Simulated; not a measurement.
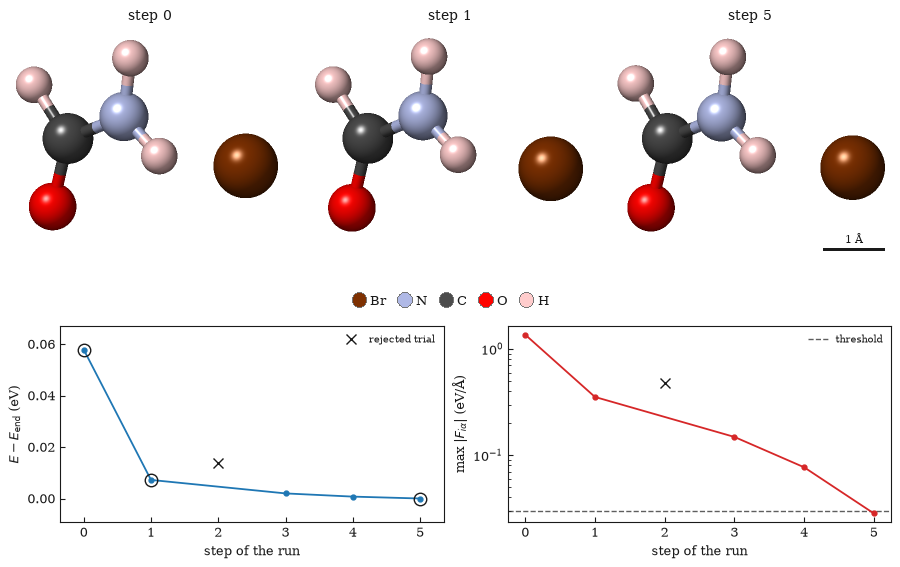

Frames of a relaxation of CH3BrNO (charge −1) (coarse preliminary run), marked on the history of the run. A ball-and-stick model, seen from a free direction.

Theory: RKS PBE-D4/def2-SVPD. (force threshold 0.03 eV/Å; at most 250 steps)

What happens along the run?

Answer. The energy falls by 0.058 eV in 4 accepted moves (5 points after the start). The largest force component goes from 1.4 to 0.028 eV/Å. The line search rejected the trial step at point 2 of the run. The Br atom moves most after the best rigid fit: 0.12 Å. By element the largest moves are Br 0.12 Å, H 0.07 Å, N 0.06 Å, O 0.04 Å, C 0.03 Å. Near-neighbour distances that change, for instance: Br–H 2.272 → 2.335 Å, C–O 1.212 → 1.234 Å, C–N 1.325 → 1.347 Å, H–N 1.035 → 1.048 Å. Among the angles between lasting bonds that change: C–N–H 125.2° → 127.6°, C–N–H 121.3° → 119.0°. Cost: 8.5 s on 4 threads of Arm Neoverse V1, on a shared host. From step 0 to 1: the Br atom moves most (0.11 Å), energy −0.051 eV. From step 1 to 5: an H atom moves most (0.05 Å), energy −0.007 eV.

Limits of the set-up: the start holds two separate molecules, 2.3 Å apart at their closest, whose relative position is a soft coordinate.
